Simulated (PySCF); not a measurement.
## Excited-state calculation of CH₃O

The run: excited-state calculation of CH₃O, multiplicity 2. Method and program: CIS/def2-TZVPPD, UHF (PySCF 2.14.0).

The geometry comes from this level: PBE0-D4/def2-TZVP.

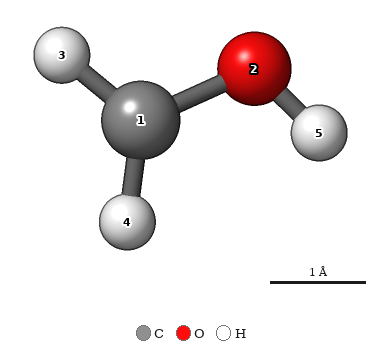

Figure 1. The structure (ball-and-stick view, seen on its broad side; atoms are numbered from 1 in the order of the input).

**Input (run.py)**
```python
from pyscf import gto, tdscf

mol = gto.M(
    atom='mol.xyz',
    spin=1,
    verbose=4,
    max_memory=1860,
    charge=0,
    basis='def2-tzvppd',
)

hf = mol.UHF()
hf = hf.density_fit(auxbasis='cc-pvqz-jkfit')
hf.kernel()
if not hf.converged:
    hf = hf.newton().run(hf.mo_coeff, hf.mo_occ)

e_tot = hf.e_tot
print('Final energy', e_tot)

td = tdscf.TDA(hf)
td.nstates = 4
td.kernel()
td.analyze()
roots = td.e * 27.211386
osc = td.oscillator_strength()
print('state   eV      nm      f')
for i, (w, f) in enumerate(zip(roots, osc), 1):
    print('%3d %9.4f %8.1f %9.5f' % (i, w, 1239.842 / w, f))
```

**File mol.xyz**
```
5
CH3O
C     -0.327200    -0.313600     0.020200
O      0.269400     0.900700     0.120200
H     -1.375200    -0.266500    -0.236200
H      0.274300    -1.179600    -0.230000
H      1.208500     0.785300     0.284400
```

Run on 1 thread of Arm Neoverse V2, 24 GiB of memory available, shared host.

Command:
```bash
OMP_NUM_THREADS=1 python run.py
```

**What the program printed**
```
PySCF version 2.14.0

[INPUT] num. atoms = 5
[INPUT] num. electrons = 17
[INPUT] charge = 0
[INPUT] spin (= nelec alpha-beta = 2S) = 1
[INPUT] symmetry False subgroup None
[INPUT] Mole.unit = angstrom
[INPUT] Symbol           X                Y                Z      unit          X                Y                Z       unit  Magmom
[INPUT]  1 C     -0.327200000000  -0.313600000000   0.020200000000 AA   -0.618318387958  -0.592618112664   0.038172467716 Bohr   0.0
[INPUT]  2 O      0.269400000000   0.900700000000   0.120200000000 AA    0.509092217958   1.702076320396   0.227145080173 Bohr   0.0
[INPUT]  3 H     -1.375200000000  -0.266500000000  -0.236200000000 AA   -2.598751366502  -0.503612012197  -0.446353310622 Bohr   0.0
[INPUT]  4 H      0.274300000000  -1.179600000000  -0.230000000000 AA    0.518351875968  -2.229120936537  -0.434637008650 Bohr   0.0
[INPUT]  5 H      1.208500000000   0.785300000000   0.284400000000 AA    2.283734021537   1.484001925621   0.537438109826 Bohr   0.0

nuclear repulsion = 35.4444485426865
number of shells = 48
number of NR pGTOs = 164
number of NR cGTOs = 128
basis = def2-tzvppd
ecp = {}

******** <class 'pyscf.df.df_jk.DFUHF'> ********
method = DFUHF
initial guess = minao
damping factor = 0
level_shift factor = 0
DIIS = <class 'pyscf.scf.diis.CDIIS'>
diis_start_cycle = 1
diis_space = 8
diis_damp = 0
SCF conv_tol = 1e-09
SCF conv_tol_grad = None
SCF max_cycles = 50
direct_scf = False
number electrons alpha = 9  beta = 8
Set gradient conv threshold to 3.16228e-05
******** <class 'pyscf.df.df.DF'> ********
auxbasis = cc-pvqz-jkfit
init E= -114.509893515732
  alpha nocc = 9  HOMO = -0.0661317828160826  LUMO = 0.0499613271595578
  beta  nocc = 8  HOMO = -0.414983694621107  LUMO = -0.0661317828160826

WARN: HOMO -0.0661317828160826 >= LUMO -0.0661317828160826

cycle= 1 E= -114.419124693349  delta_E= 0.0908  |g|= 0.312  |ddm|=  1.3
  alpha nocc = 9  HOMO = -0.329097383700518  LUMO = 0.0933393922044891
  beta  nocc = 8  HOMO = -0.493215332099723  LUMO = 0.06077757322727
  HOMO = -0.329097383701  LUMO = 0.0607775732273  gap/eV = 10.60904
cycle= 2 E= -114.457549465674  delta_E= -0.0384  |g|= 0.163  |ddm|= 0.656
  alpha nocc = 9  HOMO = -0.324128506243071  LUMO = 0.0968305594857923
  beta  nocc = 8  HOMO = -0.520851792498261  LUMO = 0.0641968933120047
  HOMO = -0.324128506243  LUMO = 0.064196893312  gap/eV = 10.56687
cycle= 3 E= -114.467483158186  delta_E= -0.00993  |g|= 0.0428  |ddm|= 0.135
  alpha nocc = 9  HOMO = -0.326384797043669  LUMO = 0.0978245282138451
  beta  nocc = 8  HOMO = -0.508093047642609  LUMO = 0.0668808380983776
  HOMO = -0.326384797044  LUMO = 0.0668808380984  gap/eV = 10.70130
cycle= 4 E= -114.468933232007  delta_E= -0.00145  |g|= 0.0147  |ddm|= 0.109
  alpha nocc = 9  HOMO = -0.334135144204122  LUMO = 0.0978424709590769
  beta  nocc = 8  HOMO = -0.51139908639048  LUMO = 0.0668584733479349
  HOMO = -0.334135144204  LUMO = 0.0668584733479  gap/eV = 10.91159
cycle= 5 E= -114.469261746993  delta_E= -0.000329  |g|= 0.00746  |ddm|= 0.0502
  alpha nocc = 9  HOMO = -0.335334449494244  LUMO = 0.0979130896618747
  beta  nocc = 8  HOMO = -0.510285530514887  LUMO = 0.0670139287270963
  HOMO = -0.335334449494  LUMO = 0.0670139287271  gap/eV = 10.94846
cycle= 6 E= -114.469375835428  delta_E= -0.000114  |g|= 0.00318  |ddm|= 0.0244
  alpha nocc = 9  HOMO = -0.336668469603381  LUMO = 0.0979032912973079
  beta  nocc = 8  HOMO = -0.510749680975083  LUMO = 0.067127991257987
  HOMO = -0.336668469603  LUMO = 0.067127991258  gap/eV = 10.98786
cycle= 7 E= -114.469396222493  delta_E= -2.04e-05  |g|= 0.00123  |ddm|= 0.00771
  alpha nocc = 9  HOMO = -0.336563676169053  LUMO = 0.0979228052293991
  beta  nocc = 8  HOMO = -0.510753125974176  LUMO = 0.0671398301276511
  HOMO = -0.336563676169  LUMO = 0.0671398301277  gap/eV = 10.98533
cycle= 8 E= -114.469399005081  delta_E= -2.78e-06  |g|= 0.000429  |ddm|= 0.00286
  alpha nocc = 9  HOMO = -0.336488773395612  LUMO = 0.0979211140885425
  beta  nocc = 8  HOMO = -0.510849726446641  LUMO = 0.067143401648714
  HOMO = -0.336488773396  LUMO = 0.0671434016487  gap/eV = 10.98339
cycle= 9 E= -114.469399337333  delta_E= -3.32e-07  |g|= 0.000129  |ddm|= 0.00138
  alpha nocc = 9  HOMO = -0.336473880132896  LUMO = 0.0979218928754745
  beta  nocc = 8  HOMO = -0.510889061790808  LUMO = 0.0671419139266689
  HOMO = -0.336473880133  LUMO = 0.0671419139267  gap/eV = 10.98295
cycle= 10 E= -114.469399367338  delta_E= -3e-08  |g|= 5.09e-05  |ddm|= 0.000327
  alpha nocc = 9  HOMO = -0.336472790811353  LUMO = 0.0979217402424234
  beta  nocc = 8  HOMO = -0.51089894113714  LUMO = 0.0671432286601394
  HOMO = -0.336472790811  LUMO = 0.0671432286601  gap/eV = 10.98295
cycle= 11 E= -114.469399372554  delta_E= -5.22e-09  |g|= 1.72e-05  |ddm|= 0.000143
  alpha nocc = 9  HOMO = -0.336473838064922  LUMO = 0.0979218544532395
  beta  nocc = 8  HOMO = -0.510900304208652  LUMO = 0.0671431853657261
  HOMO = -0.336473838065  LUMO = 0.0671431853657  gap/eV = 10.98298
cycle= 12 E= -114.46939937312  delta_E= -5.67e-10  |g|= 4.81e-06  |ddm|= 4.6e-05
  alpha nocc = 9  HOMO = -0.336473792800589  LUMO = 0.0979218210784604
  beta  nocc = 8  HOMO = -0.510900260503075  LUMO = 0.067143206750206
  HOMO = -0.336473792801  LUMO = 0.0671432067502  gap/eV = 10.98298
```

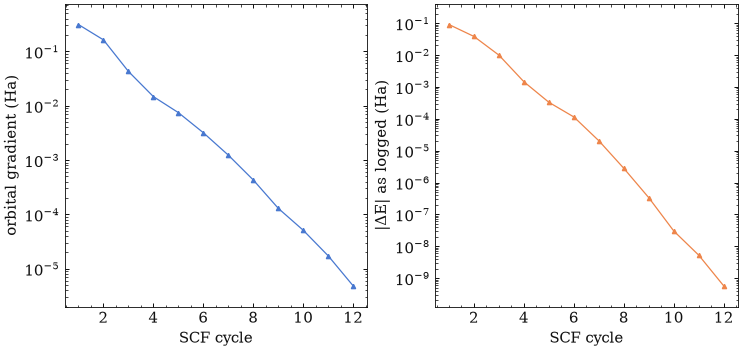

Figure 2. Convergence of the self-consistent field: orbital gradient and size of the energy change against the SCF cycle. The residual falls at every step.

```
Extra cycle  E= -114.469399373147  delta_E= -2.67e-11  |g|= 2.91e-06  |ddm|= 7.31e-06
converged SCF energy = -114.469399373147  <S^2> = 0.76231068  2S+1 = 2.012273
Final energy -114.46939937314679

******** <class 'pyscf.tdscf.uhf.TDA'> for <class 'pyscf.df.df_jk.DFUHF'> ********
nstates = 4
deg_eia_thresh = 1.000e-03
wfnsym = None
conv_tol = 1e-05
eigh lindep = 1e-12
eigh level_shift = 0
eigh max_cycle = 100

Excitation energies (eV)
[5.3431043  6.23713447 7.06578563 7.4568057 ]

** Excitation energies and oscillator strengths **
       9a ->   10a      0.88540
       9a ->   12a     -0.11394
       9a ->   14a     -0.29505
       9a ->   15a     -0.13554
       9a ->   23a      0.20767
       9a ->   11a     -0.87504
       9a ->   12a     -0.16616
       9a ->   14a      0.23032
       9a ->   16a      0.10262
       9a ->   21a      0.17608
       9a ->   23a     -0.10997
       9a ->   24a     -0.17458
       9a ->   11a     -0.27659
       9a ->   12a      0.75116
       9a ->   13a     -0.10978
       9a ->   14a     -0.43177
       9a ->   15a      0.17130
       9a ->   16a     -0.12269
       9a ->   19a      0.12201
       9a ->   27a      0.13969
       9a ->   29a     -0.19179
       9a ->   13a     -0.92552
       9a ->   14a      0.13673
       9a ->   18a     -0.14898
       9a ->   30a      0.13312

** Transition electric dipole moments (AU) **
state          X           Y           Z        Dip. S.      Osc.
  1        -0.0068      0.0170      0.2590      0.0674      0.0088
  2        -0.0366     -0.0439      0.3026      0.0948      0.0145
  3         0.0779     -0.0496      0.0899      0.0166      0.0029
  4        -0.1413     -0.3238      0.0674      0.1294      0.0236

** Transition velocity dipole moments (imaginary part, AU) **
state          X           Y           Z        Dip. S.      Osc.
  1        -0.0008     -0.0001      0.0435      0.0019      0.0064
  2        -0.0134     -0.0160      0.1206      0.0150      0.0436
  3         0.0145     -0.0093      0.0003      0.0003      0.0008
  4        -0.0414     -0.0928      0.0248      0.0110      0.0266

** Transition magnetic dipole moments (imaginary part, AU) **
state          X           Y           Z
  1         0.4689     -0.2957      0.0119
  2        -0.1237      0.0870     -0.0034
  3         0.2464     -0.2239     -0.0737
  4        -0.0333      0.0320     -0.0485
state   eV      nm      f
  1    5.3431    232.0   0.00882
  2    6.2371    198.8   0.01449
  3    7.0658    175.5   0.00288
  4    7.4568    166.3   0.02363
```

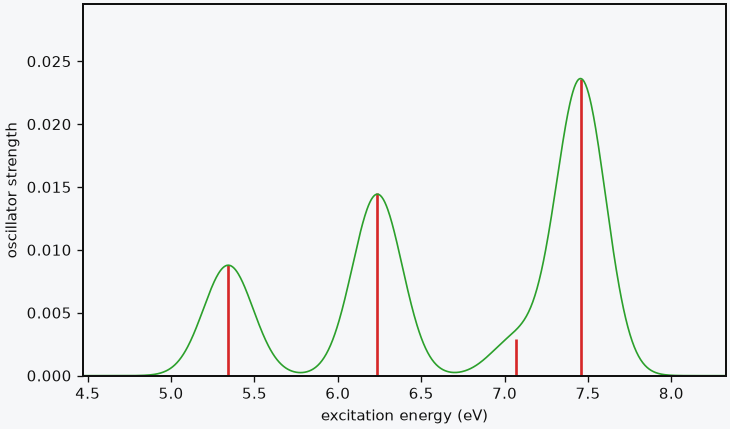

Figure 3. Computed excitations as sticks (degenerate states added up, dark ones marked on the axis), with a Gaussian envelope of 0.35 eV full width at half maximum, scaled to the tallest. Of the 4 states the lowest lies at 5.34 eV (f = 0.009); the strongest line is at 7.46 eV, or 166 nm (f = 0.024).

**Summary**

| quantity | value |
| --- | --- |
| outcome | converged |
| total energy | −114.469399 hartree |
| basis functions | 128 |
| ⟨S²⟩ | 0.762 |
| lowest excitation | 5.34 eV |
| wall time | 2.1 min |
| peak memory | 0.25 GiB |

**Remarks**

The record of the run, not the program, notes: logged alpha LUMO and gap are faulty.
